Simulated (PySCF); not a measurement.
# BiH₂O₂ (charge +1): what the fields show

The calculation's input:

```
mol = gto.M(atom='''
Bi     0.00000     0.00000    -0.49429
O      1.40566    -0.03253     0.96673
H      2.34467    -0.05892     0.70252
O     -1.40566     0.03253     0.96673
H     -2.34467     0.05892     0.70252''',
    basis={'Bi': 'def2-SVP', 'O': 'def2-SVP', 'H': 'def2-SVP'},
    ecp={'Bi': 'def2-SVP'},
    charge=1, spin=0)
mf = dft.RKS(mol, xc='R2SCAN')
mf.grids.atom_grid = (75, 302)  # f atoms: at least (60, 302), unpruned
mf = mf.density_fit()  # Bi def2-universal-JKFIT, O def2-universal-JKFIT, H def2-universal-JKFIT
mf.conv_tol = 1e-09; mf.max_cycle = 55
mf.kernel(dm0)
```

Run with:

```sh
OMP_NUM_THREADS=2 python run.py
```

Core potentials replace the inner electrons of Bi.

All numbers below come from PySCF, RKS r2SCAN, Bi def2-SVP with ECP60, O def2-SVP, H def2-SVP; non-relativistic Hamiltonian with scalar-relativistic core potentials where named; density fitting.

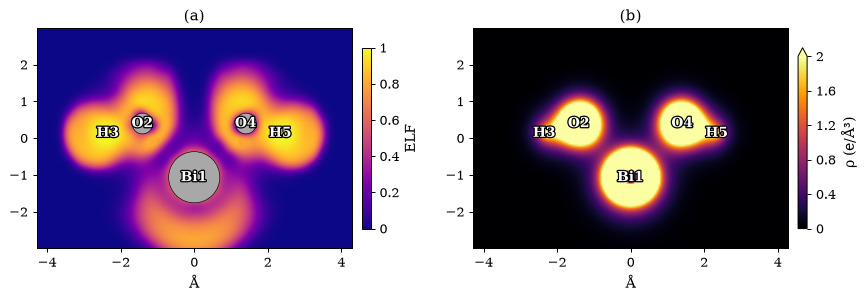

Figure 1. (a) ELF; (b) electron density on the molecular plane. Grey discs cover the atomic cores in the ELF map.

> Describe what can be read from this map.

The section cuts through Bi, O and H sites. Bi–O (2.03 Å): the density is about 0.81 e/Å³ at the midpoint; the ELF peaks at about 0.80 in the valence shell of O, 0.6 Å from its nucleus, and drops to about 0.20 between the two atoms. O–H (0.98 Å): ρ is about 3.6 e/Å³ halfway; the ELF climbs to about 1 towards the hydrogen, as it does in any bond to H (an ordinary covalent bond to hydrogen). The ELF also peaks beside O2 and O4, away from the bonds: lone-pair regions.

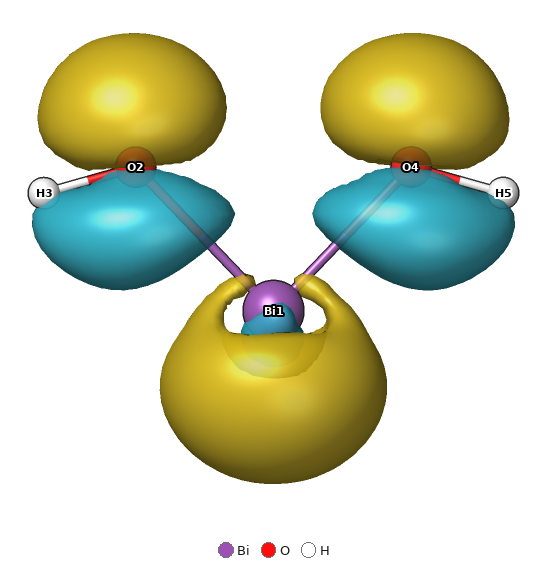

Figure 2. The HOMO−1 at ±0.1 Å⁻³ᐟ² (yellow and cyan are the two phases), seen at a tilt.

> What is the character of this orbital?

Its weight (Hirshfeld) is mainly on O2 (about 35 %), O4 (about 35 %) and Bi1 (about 20 %); it is symmetric in the molecular plane (an in-plane orbital: σ, lone-pair or in-plane π type); largely a combination of lone pairs on O2 and O4. Its energy is −13.39 eV.

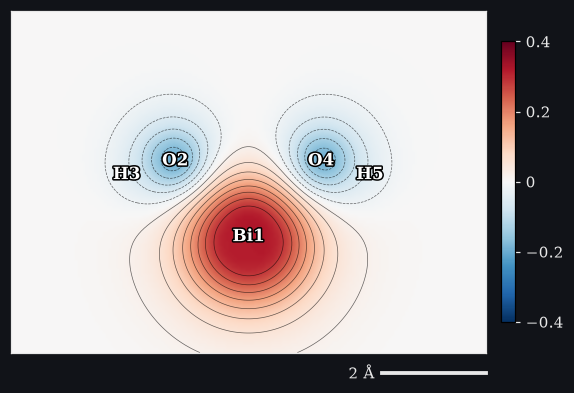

Figure 3. One frontier orbital on a plane 0.8 Å above the molecular plane (values in Å⁻³ᐟ²; the overall sign is arbitrary).

> Which orbital is it: HOMO or LUMO?

The LUMO, at −9.93 eV. It lies mainly on Bi1 (about 75 %), O2 (about 10 %) and O4 (about 10 %); it changes sign across the molecular plane (π type).

Run time: the PySCF run behind this (5 atoms in its input) took 7.4 s (wall time) on 2 threads of Arm Neoverse V2. The host was shared with other jobs.
